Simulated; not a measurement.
# Molecular dynamics of CH10N2OSi2 (part 6 of 6)

CH10N2OSi2, SMILES NCO[SiH2]N[SiH3]; RKS PBE0/6-31G. It belongs to a series of runs on one base structure; here: dynamics from the start.

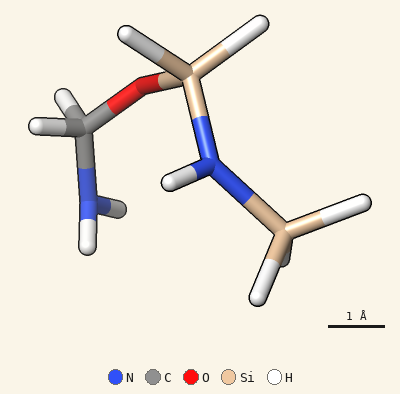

Fig. 1: The geometry at step 254 of the log (stick view, seen at a tilt).

**Trajectory as extended XYZ, continued**
```
16
Properties=species:S:1:pos:R:3:forces:R:3 step=231 time_fs=115.5 energy=-21964.27764 temperature=488.6
N     2.0367   -1.4625   -0.0179    0.2510  -0.4018  -0.1975
C     1.6162   -1.1434    1.2737   -2.1132   0.5681  -0.5889
O     0.0814   -0.9058    1.4289    0.1555   0.1147  -0.1024
Si   -0.9942    0.4828    1.2533    1.4031  -0.6375   1.1947
N    -0.8308    1.2374   -0.3226    0.1020   0.7251  -0.7105
Si   -1.3920    0.8634   -1.9763    0.0935  -1.7307  -0.6845
H     1.8901   -0.8044   -0.7667    0.0961  -0.1051   0.1170
H     2.2241   -2.4214   -0.2707   -0.4119   0.2288  -0.0537
H     1.7445   -1.9817    1.9441    0.4166   0.0565   0.2692
H     2.0596   -0.2115    1.5758    0.3345   0.3837   0.6689
H    -2.3949   -0.0139    1.3680   -0.0098  -0.2089   0.1020
H    -0.6560    1.5408    2.4438   -0.3287  -0.7702  -1.3437
H    -0.3156    2.1029   -0.3233    0.3305   0.3318   0.1240
H    -1.0392   -0.5446   -2.5688   -0.2031   0.4289   0.8432
H    -0.5995    1.5803   -3.0484   -0.2783   0.6810   0.4058
H    -2.8978    0.9076   -2.1089    0.1622   0.3357  -0.0436
16
Properties=species:S:1:pos:R:3:forces:R:3 step=237 time_fs=118.5 energy=-21964.12718 temperature=413.3
N     2.0537   -1.4710   -0.0099    0.1567  -0.3462  -0.6302
C     1.5937   -1.1484    1.2513   -1.2727   1.5953   0.6633
O     0.0973   -0.8918    1.4439   -0.0620  -0.0901  -0.3189
Si   -1.0075    0.4869    1.2622    3.0679  -1.2852   0.0860
N    -0.8239    1.2218   -0.3248   -0.0010   1.1567  -0.6526
Si   -1.4044    0.8732   -1.9898    1.1522  -2.8451  -0.0094
H     2.0072   -0.7912   -0.7491    0.0269  -0.1343  -0.0311
H     2.1568   -2.4386   -0.2558   -0.2849   0.0477  -0.3020
H     1.7870   -1.9520    1.9323    0.0536  -0.5060   0.4508
H     2.1009   -0.2457    1.6036   -0.0986   0.1715   0.2048
H    -2.3382    0.0321    1.4204   -1.5406  -0.7644   0.1474
H    -0.6132    1.3788    2.4164   -0.1449   0.4859  -0.3642
H    -0.2779    2.0799   -0.3156    0.1370  -0.0753   0.0204
H    -0.9368   -0.5746   -2.6261   -0.6408   1.0959   1.1022
H    -0.6021    1.5737   -2.9958    0.0636   1.1891  -0.2268
H    -2.8665    0.8776   -2.1065   -0.6125   0.3045  -0.1397
16
Properties=species:S:1:pos:R:3:forces:R:3 step=242 time_fs=121.0 energy=-21964.10093 temperature=404.2
N     2.0688   -1.4798   -0.0061   -0.0380  -0.1511  -0.7359
C     1.5676   -1.1446    1.2359    0.1143   1.2432   2.4272
O     0.1104   -0.8804    1.4552   -0.2332  -0.3004  -0.5035
Si   -1.0121    0.4871    1.2699    1.8985  -2.5577  -1.4275
N    -0.8182    1.2140   -0.3297   -0.0160   1.3028  -0.3529
Si   -1.4123    0.8750   -2.0013    1.4968  -2.3799   0.2721
H     2.1075   -0.7891   -0.7355   -0.0372  -0.1532  -0.0830
H     2.0807   -2.4481   -0.2615   -0.1797  -0.0374  -0.3880
H     1.8264   -1.9539    1.9477   -0.5475   0.1809  -0.3443
H     2.1310   -0.2615    1.6421   -0.5786  -0.2398  -0.3827
H    -2.3764    0.0260    1.4728   -0.7097  -0.4644  -0.0318
H    -0.5860    1.2711    2.3683    0.3215   1.7625   1.0999
H    -0.2361    2.0587   -0.3075   -0.1137  -0.3852  -0.0902
H    -0.8904   -0.5323   -2.6037   -0.6973   0.8722   0.8795
H    -0.6035    1.6424   -2.9616   -0.0740   1.0479  -0.1962
H    -2.8746    0.8727   -2.1130   -0.6062   0.2595  -0.1429
16
Properties=species:S:1:pos:R:3:forces:R:3 step=248 time_fs=124.0 energy=-21964.26424 temperature=500.4
N     2.0865   -1.4916   -0.0056   -0.4507  -0.3365  -0.5948
C     1.5370   -1.1322    1.2326    1.1858   0.2647   2.2775
O     0.1249   -0.8680    1.4663   -0.8058  -0.3460  -0.6404
Si   -1.0124    0.4805    1.2756    0.5733  -2.3244  -0.9687
N    -0.8117    1.2113   -0.3374   -0.5457   0.4500   0.0722
Si   -1.4179    0.8711   -2.0145    0.8545   0.0974   0.5363
H     2.2252   -0.7987   -0.7245   -0.1514  -0.1601  -0.0011
H     1.9752   -2.4565   -0.2968   -0.0355   0.4789  -0.1780
H     1.8308   -1.9449    1.9421   -0.8262   0.2000  -0.4217
H     2.1255   -0.2936    1.6602   -0.3586   0.2531  -0.4658
H    -2.4674   -0.0140    1.5318    0.9561   0.1460  -0.3290
H    -0.5321    1.2712    2.3863    0.0381   1.3568   0.5828
H    -0.1906    2.0095   -0.3050    0.1519   0.1579  -0.1547
H    -0.8854   -0.4223   -2.5130   -0.1726  -0.5742   0.0233
H    -0.6155    1.8014   -2.9310   -0.6173   0.1616   0.3221
H    -2.9249    0.8868   -2.1314    0.2043   0.1748  -0.0600
16
Properties=species:S:1:pos:R:3:forces:R:3 step=254 time_fs=127.0 energy=-21964.13109 temperature=435.0
N     2.1016   -1.5052   -0.0085   -0.8903   0.0429  -0.0021
C     1.5143   -1.1176    1.2447    1.3879  -0.2149   0.2379
O     0.1349   -0.8573    1.4740   -1.6440  -0.1754  -0.6873
Si   -1.0105    0.4669    1.2785    0.8904  -0.6187   0.3125
N    -0.8083    1.2117   -0.3448   -0.6027   0.1087   0.4281
Si   -1.4210    0.8676   -2.0259   -0.1355   2.7212   1.0944
H     2.3307   -0.8210   -0.7137   -0.2497  -0.0069   0.0800
H     1.8654   -2.4295   -0.3487    0.0523   0.3058  -0.0593
H     1.7697   -1.9258    1.9079   -0.3278  -0.6733   0.5055
H     2.0932   -0.3017    1.6423    0.3507   0.9443  -0.0407
H    -2.4863   -0.0452    1.5644    1.3333   0.3074  -0.4032
H    -0.4774    1.3819    2.4482   -0.6745  -0.0708  -0.9725
H    -0.1351    1.9685   -0.3152    0.0065   0.1429  -0.1411
H    -0.8925   -0.3647   -2.4203    0.5610  -2.1148  -0.8371
H    -0.6777    1.9758   -2.8753   -0.7662  -0.7166   0.4668
H    -2.9606    0.9156   -2.1552    0.7086   0.0182   0.0183
16
Properties=species:S:1:pos:R:3:forces:R:3 step=260 time_fs=130.0 energy=-21964.23424 temperature=497.5
N     2.1114   -1.5186   -0.0115   -1.1780   0.3961   0.5972
C     1.5018   -1.1041    1.2597    2.0660  -0.3487  -0.2156
O     0.1362   -0.8476    1.4781   -1.9680  -0.0751  -0.7348
Si   -1.0057    0.4512    1.2820    1.7816   0.9374   0.1493
N    -0.8084    1.2130   -0.3497   -0.2853   0.1431   0.6088
Si   -1.4240    0.8713   -2.0343    0.4855   1.2717   1.0649
H     2.4161   -0.8437   -0.6961   -0.2720   0.1940   0.1271
H     1.7583   -2.3772   -0.4067    0.0322  -0.0119  -0.0098
H     1.6796   -1.9532    1.9087    0.2095  -0.1312   0.4212
H     2.0827   -0.2427    1.6167    0.1243  -0.0620  -0.0293
H    -2.3997   -0.0534    1.5643    0.3148  -0.0237  -0.2043
H    -0.4760    1.4931    2.4360   -0.7954  -0.7600  -1.3119
H    -0.0813    1.9369   -0.3372   -0.4489  -0.2221  -0.0636
H    -0.8636   -0.4595   -2.3893   -0.1001  -0.2304  -0.5294
H    -0.8026    2.0945   -2.7827   -0.3472  -0.9162   0.0717
H    -2.9413    0.9461   -2.1779    0.3811  -0.1609   0.0586
16
Properties=species:S:1:pos:R:3:forces:R:3 step=265 time_fs=132.5 energy=-21964.09439 temperature=426.4
N     2.1140   -1.5282   -0.0114   -1.4513   0.2756   0.7068
C     1.5024   -1.0949    1.2713    2.0840  -0.8910   0.0953
O     0.1295   -0.8398    1.4784   -1.4368  -0.2397  -0.7378
Si   -0.9976    0.4401    1.2853    2.6256   1.9608  -0.7801
N    -0.8101    1.2146   -0.3510   -0.6183  -0.4311   0.5279
Si   -1.4255    0.8776   -2.0387    1.0943  -0.5716   1.3765
H     2.4697   -0.8514   -0.6730   -0.3029   0.1954   0.1982
H     1.6716   -2.3306   -0.4553    0.2064   0.2210   0.2109
H     1.6157   -1.9861    1.9366    0.5492   0.9022  -0.1920
H     2.0837   -0.1916    1.5940   -0.1436  -0.8737   0.0079
H    -2.3053   -0.0617    1.5505   -1.2462  -0.5728   0.1051
H    -0.5257    1.5409    2.3428   -0.5360  -0.7061  -0.8461
H    -0.0610    1.9001   -0.3601   -0.1524   0.1426   0.0316
H    -0.8416   -0.5652   -2.4003   -0.5851   1.2683  -0.2563
H    -0.9310    2.1369   -2.6997    0.2713  -0.3806  -0.5188
H    -2.9004    0.9618   -2.1933   -0.3584  -0.2993   0.0709
16
Properties=species:S:1:pos:R:3:forces:R:3 step=271 time_fs=135.5 energy=-21963.98346 temperature=370.3
N     2.1090   -1.5381   -0.0073   -1.4538   0.5314   0.8626
C     1.5160   -1.0896    1.2853    0.8916  -1.2044  -0.5533
O     0.1147   -0.8318    1.4752   -0.1085  -0.7284  -0.6101
Si   -0.9809    0.4319    1.2867    1.0127   1.3737  -2.1434
N    -0.8157    1.2139   -0.3497   -0.7097  -0.7951   0.1892
Si   -1.4244    0.8836   -2.0400    0.9025  -1.5304   1.7387
H     2.5103   -0.8462   -0.6297   -0.3184   0.0958   0.1893
H     1.5832   -2.2587   -0.4979    0.2464   0.1184   0.2431
H     1.5829   -1.9615    1.9593    0.8111   0.6058  -0.0005
H     2.0780   -0.1911    1.5700    0.2131  -0.3797   0.3473
H    -2.2824   -0.1141    1.5407   -1.0939  -0.4567   0.0732
H    -0.6237    1.5515    2.1730    0.1254   0.4110   0.5790
H    -0.0472    1.8682   -0.3849    0.0286   0.3876   0.1372
H    -0.8590   -0.5962   -2.4346   -0.5568   1.6401  -0.1808
H    -1.0626    2.1629   -2.6425    0.7903   0.3457  -1.0016
H    -2.8804    0.9566   -2.2059   -0.7805  -0.4148   0.1301
16
Properties=species:S:1:pos:R:3:forces:R:3 step=277 time_fs=138.5 energy=-21964.06530 temperature=420.7
N     2.0951   -1.5446    0.0024   -1.1412   0.9314   1.1246
C     1.5362   -1.0925    1.2952   -0.2428  -0.6532  -1.3405
O     0.0993   -0.8278    1.4688    1.4414  -1.3613  -0.3499
Si   -0.9613    0.4277    1.2817   -1.8939   0.2800  -2.4916
N    -0.8253    1.2088   -0.3473    0.0775  -0.3878  -0.2902
Si   -1.4207    0.8856   -2.0361   -0.3937  -0.0987   1.4008
H     2.5247   -0.8319   -0.5712   -0.2127   0.0742  -0.0183
H     1.5131   -2.1785   -0.5219    0.0231  -0.2767   0.0341
H     1.6168   -1.8932    1.9876    0.6330  -0.6783   0.7580
H     2.0908   -0.2197    1.5745    0.5237   0.5101   0.4505
H    -2.3424   -0.2009    1.5353    0.6231   0.3747  -0.2100
H    -0.7138    1.5968    2.0488    0.4714   1.1688   1.4486
H    -0.0373    1.8641   -0.3979   -0.5155   0.0067   0.2420
H    -0.9210   -0.4950   -2.4865   -0.0002   0.6409  -0.3722
H    -1.1317    2.2087   -2.6650    0.6768  -0.1727  -0.6599
H    -2.9186    0.9168   -2.2067   -0.0700  -0.3581   0.2741
```

The run was set up as follows.

**Input**
```yaml
crystal:
  periodic: [false, false, false]
  atoms:
    - { symbol: "N", position_ang: [1.896638, -1.15528, -0.135211] }
    - { symbol: C, position_ang: [1.463172, -1.061653, 1.212426] }
    - { symbol: O, position_ang: [0.011782, -0.995464, 1.39684] }
    - { symbol: Si, position_ang: [-0.943274, 0.433876, 1.242428] }
    - { symbol: "N", position_ang: [-0.751956, 1.297817, -0.29111] }
    - { symbol: Si, position_ang: [-1.292092, 0.72431, -1.887475] }
    - { symbol: H, position_ang: [1.80625, -0.325655, -0.702466] }
    - { symbol: H, position_ang: [1.660844, -2.007161, -0.621412] }
    - { symbol: H, position_ang: [1.764598, -1.956291, 1.758678] }
    - { symbol: H, position_ang: [1.930045, -0.185322, 1.680134] }
    - { symbol: H, position_ang: [-2.338275, -0.079535, 1.390851] }
    - { symbol: H, position_ang: [-0.55759, 1.445299, 2.2937] }
    - { symbol: H, position_ang: [-0.290224, 2.197725, -0.249887] }
    - { symbol: H, position_ang: [-2.285297, -0.375261, -1.650662] }
    - { symbol: H, position_ang: [-0.167033, 0.172908, -2.73115] }
    - { symbol: H, position_ang: [-1.930288, 1.847085, -2.661282] }
basis:
  gaussian: { orbitals: "6-31G" }
hamiltonian:
  xc: pbe0
md:
  timestep: 0.5
  n_steps: 277
  ensemble: nvt_nose_hoover
  temperature: 700.0
  initial_velocities: maxwell_boltzmann
  seed: 483815
scf:
  lower_state_search: "off"
```

Launched with:
```bash
dft run input.yaml --threads 1 --pin off --max-ram 2048MiB --backend cpu --events-out ev --progress --plain --runs-dir out
```

**Results in brief**

| quantity | value |
| --- | --- |
| outcome | finished |
| mean temperature over the second half | 440 K |
| trajectory | 277 steps, 138.5 fs |
| ensemble | nvt_nose_hoover |
| temperature in the input | 700.0 K |
| time step | 0.5 fs |
| potential energy (last step) | −21964.0653 eV |
| mean-field energy (last step) | −21964.0653 eV |
| largest force (length of the vector) (last step) | 3.142 eV/Å |
| hardware | 1 thread of Arm Neoverse V2, 24 GiB of memory available, shared host |
| wall time | 19 min |
| peak memory | 0.18 GiB |

**Remarks**

So short a trajectory is not equilibrated. The mean temperature stays far from the 700 K of the thermostat over the second half: the run isn't equilibrated.
